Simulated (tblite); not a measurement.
**Run report: IrF6 (charge −3), molecular dynamics**

System: IrF6, charge −3.
Method: GFN1-xTB, R-SCC, ALPB solvent acetonitrile (tblite 0.8.0).

The geometry was optimised with GFN1-xTB.

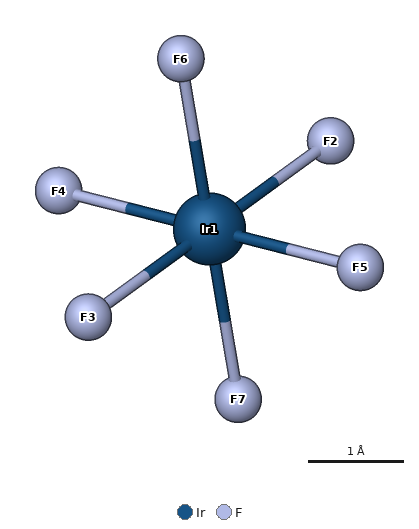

The input geometry (ball-and-stick view, seen at a tilt; atoms are numbered from 1 in the order of the input). Sticks mark near contacts. Bond lengths as drawn: F–Ir 2.06 Å.

### Input (script.py)
```python
"""GFN1-xTB molecular dynamics with ASE"""
import json
import numpy as np
from ase.io import read
from tblite.ase import TBLite
from ase.units import Debye
from ase import units
from ase.md.velocitydistribution import MaxwellBoltzmannDistribution, Stationary, ZeroRotation
from ase.md.langevin import Langevin

mol = read("molecule.xyz")
start = mol.get_positions()

mol.calc = TBLite(
    method="GFN1-xTB",
    charge=-3,
    solvation=("alpb", "acetonitrile"),
    verbosity=0,
)
MaxwellBoltzmannDistribution(mol, temperature_K=600, rng=np.random.default_rng(407))
Stationary(mol)
ZeroRotation(mol)
dyn = Langevin(mol, timestep=1.0 * units.fs, temperature_K=600, friction=0.01 / units.fs, fixcm=False, rng=np.random.default_rng(407), trajectory="md.traj", logfile="-", loginterval=20)
dyn.run(200)
print(f"Potential energy: {mol.get_potential_energy():.6f} eV")
print(f"Dipole: {np.linalg.norm(mol.get_dipole_moment()) / Debye:.4f} D")
print("Charges:", np.round(mol.get_charges(), 4))
print("Final positions (angstrom):")
for a in mol:
    print(f"{a.symbol:<2} {a.x:12.6f} {a.y:12.6f} {a.z:12.6f}")
json.dump(dict(energy=mol.get_potential_energy(), forces=mol.get_forces().tolist(), dipole=mol.get_dipole_moment().tolist(), charges=mol.get_charges().tolist(),
               symbols=mol.get_chemical_symbols(), start=start.tolist(), final=mol.positions.tolist()), open("results.json", "w"))
```

### File molecule.xyz
```
7

Ir     0.000035     0.000078     0.000022
F     -0.019553    -0.010225     2.058242
F      0.019787     0.010510    -2.058561
F      2.058679     0.005630     0.019611
F     -2.058167    -0.006168    -0.019433
F     -0.006332     2.058578     0.010387
F      0.005551    -2.058392    -0.010259
```

Hardware: 1 thread of Intel Xeon (Granite Rapids), 192 GiB of memory available, shared host.

Run as:
```bash
python script.py
```

### The program's output
```
Time[ps]      Etot[eV]     Epot[eV]     Ekin[eV]    T[K]
0.0000        -978.2632    -978.5634       0.3002   331.8
0.0200        -978.2079    -978.4427       0.2348   259.5
0.0400        -978.1019    -978.3032       0.2012   222.4
0.0600        -978.0017    -978.2318       0.2301   254.4
0.0800        -978.0766    -978.4297       0.3531   390.3
0.1000        -977.9758    -978.4122       0.4364   482.3
0.1200        -977.8596    -978.2381       0.3785   418.4
0.1400        -977.7718    -978.2207       0.4489   496.1
0.1600        -977.7546    -978.1204       0.3658   404.2
0.1800        -977.7267    -978.2818       0.5552   613.6
0.2000        -977.9452    -978.2314       0.2862   316.3
Potential energy: -978.231377 eV
Dipole: 3.1885 D
Charges: [ 0.4505 -0.5657 -0.5697 -0.5965 -0.5254 -0.5647 -0.6286]
Final positions (angstrom):
Ir     0.082004    -0.085928     0.006240
F      0.187093     0.551533     1.927269
F      0.217182    -0.654127    -1.930386
F      2.127339     0.081210    -0.220172
F     -1.798713    -0.265617     0.227873
F     -0.130987     1.943805    -0.403439
F      0.087444    -2.204553     0.680208
```

### Trajectory as extended XYZ (Å, eV, eV/Å), 11 frames, from step=0 to step=200
```
7
Properties=species:S:1:pos:R:3:forces:R:3 step=0 time_fs=0.0 energy=-978.56344 temperature=331.8
Ir    0.0000    0.0001    0.0000    0.0017  -0.0010  -0.0022
F    -0.0196   -0.0102    2.0582    0.0008   0.0003  -0.0011
F     0.0198    0.0105   -2.0586   -0.0012  -0.0005   0.0035
F     2.0587    0.0056    0.0196   -0.0037   0.0003  -0.0008
F    -2.0582   -0.0062   -0.0194    0.0009   0.0009   0.0006
F    -0.0063    2.0586    0.0104    0.0009  -0.0023  -0.0005
F     0.0056   -2.0584   -0.0103    0.0005   0.0022   0.0004
7
Properties=species:S:1:pos:R:3:forces:R:3 step=20 time_fs=20.0 energy=-978.44270 temperature=259.5
Ir    0.0093    0.0050    0.0068   -0.0364  -0.4628  -0.1424
F    -0.1123    0.0699    2.0512    0.2438  -0.0807   0.1107
F     0.0257    0.0781   -2.0936   -0.0168  -0.1358   0.2064
F     2.0541   -0.0955    0.0010    0.2508   0.2259  -0.0476
F    -1.9932   -0.1540    0.1823   -0.5114   0.2544  -0.2737
F    -0.0063    2.0136   -0.0458    0.0066   0.5517   0.0918
F    -0.0090   -2.0210   -0.0176    0.0634  -0.3528   0.0548
7
Properties=species:S:1:pos:R:3:forces:R:3 step=40 time_fs=40.0 energy=-978.30316 temperature=222.4
Ir    0.0042   -0.0222    0.0139   -0.2462   0.1801  -0.8982
F    -0.1587    0.0833    2.0100    0.4372  -0.0835   0.4309
F    -0.0348    0.1162   -2.1450    0.0203  -0.3083   0.5241
F     2.1241   -0.1136   -0.0630   -0.4201   0.2086   0.0200
F    -2.0510   -0.2550    0.3233    0.1299   0.3153  -0.4649
F    -0.0083    2.0527   -0.1579   -0.0183  -0.1237   0.2856
F    -0.0124   -2.0512    0.0040    0.0972  -0.1886   0.1025
7
Properties=species:S:1:pos:R:3:forces:R:3 step=60 time_fs=60.0 energy=-978.23182 temperature=254.4
Ir    0.0149   -0.0473    0.0234   -0.5009   0.9003  -0.1208
F    -0.1301    0.0573    2.1266    0.4578  -0.0799  -0.4244
F    -0.0820    0.0585   -2.1086    0.0447  -0.3260   0.5795
F     2.1547   -0.1455   -0.1045   -0.6786   0.1445   0.0509
F    -2.1204   -0.2121    0.3886    0.6415   0.2408  -0.5076
F     0.0408    2.0565   -0.2315   -0.0251  -0.3691   0.3457
F    -0.0147   -2.0324    0.0772    0.0607  -0.5107   0.0768
7
Properties=species:S:1:pos:R:3:forces:R:3 step=80 time_fs=80.0 energy=-978.42968 temperature=390.3
Ir    0.0431   -0.0638    0.0461   -0.0609   0.5941   0.0684
F     0.0395    0.0662    2.1724    0.2204  -0.0261  -0.4843
F    -0.0789   -0.0596   -2.0317    0.0001  -0.2774   0.2613
F     2.1361   -0.1809   -0.1185   -0.3339   0.1051   0.0394
F    -2.0199   -0.0883    0.3165    0.2008   0.1231  -0.2539
F     0.1000    1.9900   -0.2868   -0.0256  -0.0794   0.3201
F    -0.0014   -2.0579    0.2115   -0.0009  -0.4393   0.0490
7
Properties=species:S:1:pos:R:3:forces:R:3 step=100 time_fs=100.0 energy=-978.41221 temperature=482.3
Ir    0.0579   -0.0534    0.0570    0.8934  -1.3987  -0.2171
F     0.1877    0.0796    2.1075   -0.0208   0.1726   0.0420
F    -0.0069   -0.2171   -2.0023   -0.1327  -0.0621   0.0385
F     2.0581   -0.2539   -0.1287    0.5148   0.1651   0.0640
F    -1.8876    0.0231    0.1804   -1.2268   0.1533   0.0990
F     0.1024    1.9226   -0.2677    0.0437   0.5133   0.0952
F     0.0168   -2.1851    0.3560   -0.0714   0.4564  -0.1217
7
Properties=species:S:1:pos:R:3:forces:R:3 step=120 time_fs=120.0 energy=-978.23809 temperature=418.4
Ir    0.0705   -0.0445    0.0568    0.7166  -2.4455   0.0729
F     0.3009    0.0897    2.0715   -0.1825   0.3267   0.2572
F     0.0772   -0.3404   -1.9748   -0.2746   0.1230  -0.1246
F     2.0896   -0.3317   -0.1404    0.2063   0.3130   0.1646
F    -1.9209    0.0380    0.0778   -0.6503   0.1308   0.1711
F     0.0097    1.9073   -0.1672    0.1921   0.8034  -0.1688
F    -0.0104   -2.2822    0.5593   -0.0076   0.7486  -0.3724
7
Properties=species:S:1:pos:R:3:forces:R:3 step=140 time_fs=140.0 energy=-978.22067 temperature=496.1
Ir    0.1086   -0.0695    0.0564   -0.5878  -1.1531   0.4494
F     0.3309    0.1659    2.0786   -0.1315   0.2413  -0.0569
F     0.1026   -0.4384   -1.9806   -0.2168   0.1251   0.1156
F     2.2066   -0.3463   -0.1472   -0.5350   0.3267   0.1832
F    -2.0819   -0.0392    0.0953    0.8487   0.0500   0.0608
F    -0.1059    1.9755   -0.1502    0.3950  -0.1100  -0.2287
F    -0.0700   -2.1472    0.6827    0.2274   0.5201  -0.5233
7
Properties=species:S:1:pos:R:3:forces:R:3 step=160 time_fs=160.0 energy=-978.12037 temperature=404.2
Ir    0.1304   -0.1065    0.0591   -1.3368   1.3685   0.0651
F     0.3329    0.3214    2.0768   -0.0706  -0.0208  -0.1844
F     0.1397   -0.5411   -1.9704   -0.2556  -0.0106   0.1452
F     2.1644   -0.2028   -0.2113   -0.0682   0.0960   0.2581
F    -2.1338   -0.1939    0.1620    0.8933   0.1249  -0.0116
F    -0.1662    1.9822   -0.2149    0.4506  -0.1178  -0.3084
F    -0.0724   -1.9327    0.6652    0.3873  -1.4402   0.0360
7
Properties=species:S:1:pos:R:3:forces:R:3 step=180 time_fs=180.0 energy=-978.28183 temperature=613.6
Ir    0.1235   -0.0930    0.0493   -1.5641   0.1711  -0.5184
F     0.2638    0.4526    1.9556   -0.0196   0.1105   0.6791
F     0.2089   -0.6361   -1.9361   -0.3588  -0.0546  -0.1433
F     2.0918   -0.0670   -0.2452    0.7078   0.1312   0.2747
F    -2.0085   -0.2859    0.1876    0.3926   0.2517  -0.0004
F    -0.1583    1.9771   -0.3280    0.3400  -0.2263  -0.2123
F    -0.0348   -2.0222    0.6598    0.5020  -0.3836  -0.0794
7
Properties=species:S:1:pos:R:3:forces:R:3 step=200 time_fs=200.0 energy=-978.23138 temperature=316.3
Ir    0.0820   -0.0859    0.0062    2.0595  -0.1569   0.4133
F     0.1871    0.5515    1.9273   -0.1331  -0.0423   0.3594
F     0.2172   -0.6541   -1.9304   -0.3976  -0.1414  -0.4340
F     2.1273    0.0812   -0.2202    0.1343   0.0319   0.1275
F    -1.7987   -0.2656    0.2279   -1.9110  -0.0615   0.0620
F    -0.1310    1.9438   -0.4034    0.0571  -0.2871  -0.2091
F     0.0874   -2.2045    0.6802    0.1908   0.6574  -0.3191
```

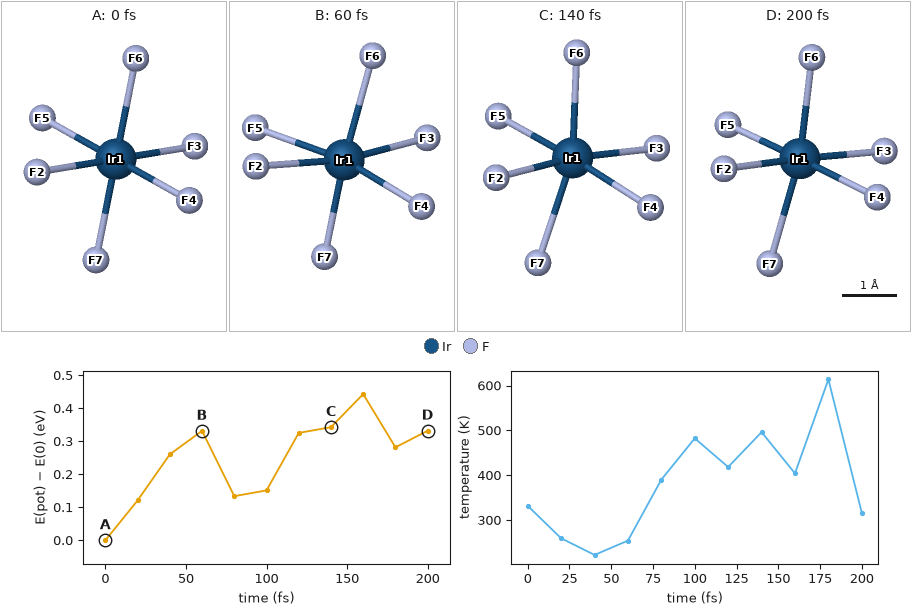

Frames of the molecular dynamics (ball-and-stick, seen at a tilt) above the curves, on which the letters mark them. The trajectory kept here has 11 frames over 200 fs. The temperature starts at 332 K, ranges from 222 to 614 K and averages 455 K over the second half. The potential energy ends 0.332 eV above its first value. After an unweighted best fit of the last frame on the first, the root-mean-square displacement is 0.16 Å.

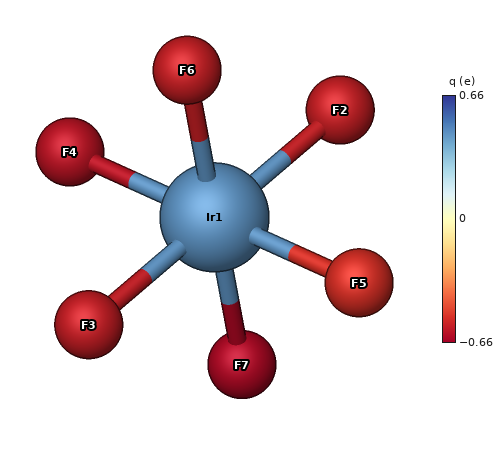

Mulliken charges, as the colour of each atom (ball-and-stick view, seen at a tilt; atoms are numbered from 1 in the order of the input). By element: Ir +0.45 and F −0.63 to −0.53 e.

### Summary

```tsv
quantity	value
outcome	finished
mean temperature over the second half	455 K
trajectory	11 frames kept, 200 fs
potential energy (last step)	−35.949340 hartree
largest force (last step)	2.106 eV/Å
wall time	0.9 s
peak memory	0.11 GiB
```

### Notes

So short a trajectory is not equilibrated.
